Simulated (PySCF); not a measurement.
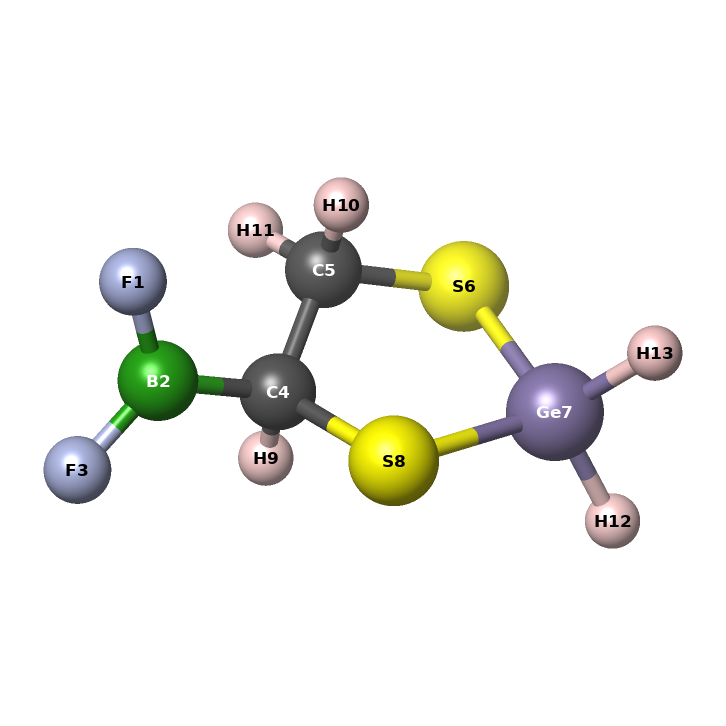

The computed structure is the end point of a GFN2-xTB optimisation. No frequency run is at hand to confirm it as a minimum. Method: B3LYP/pcJ-1 (pcSseg-1 on Ge) indirect spin-spin coupling, non-relativistic, gas phase (PySCF 2.14.0). Isotopes: 11B, 13C, 19F, 1H, 33S.

Give the spin–spin coupling constants of these pairs, with the number of bonds between them: B2/C4, F1/C4, F1/F3, B2/C5, B2/H9, B2/S8, F3/C4, B2/S6, F3/C5, F3/H9.

| pair | bonds apart | J (Hz) |
| --- | --- | --- |
| B2, C4 | 1 | 86.3 |
| F1, C4 | 2 | 29.3 |
| F1, F3 | 2 | −215.2 |
| B2, C5 | 2 | 0.7 |
| B2, H9 | 2 | −5.6 |
| B2, S8 | 2 | 3.0 |
| F3, C4 | 2 | 31.2 |
| B2, S6 | 3 | 1.6 |
| F3, C5 | 3 | 4.0 |
| F3, H9 | 3 | −1.5 |

Density functionals are unreliable for couplings to fluorine, so those rows may be far off.

The geometry is semi-empirical. Around B, Ge such bond lengths and angles can be off by a tenth of an ångström or more and by several degrees, and values that hang on the shape move with them.

Time and hardware: the PySCF run behind this (13 atoms in its input) took 3.4 min on one thread of Arm Neoverse N1, with a peak memory of 1.3 GiB. The host was shared with other jobs.
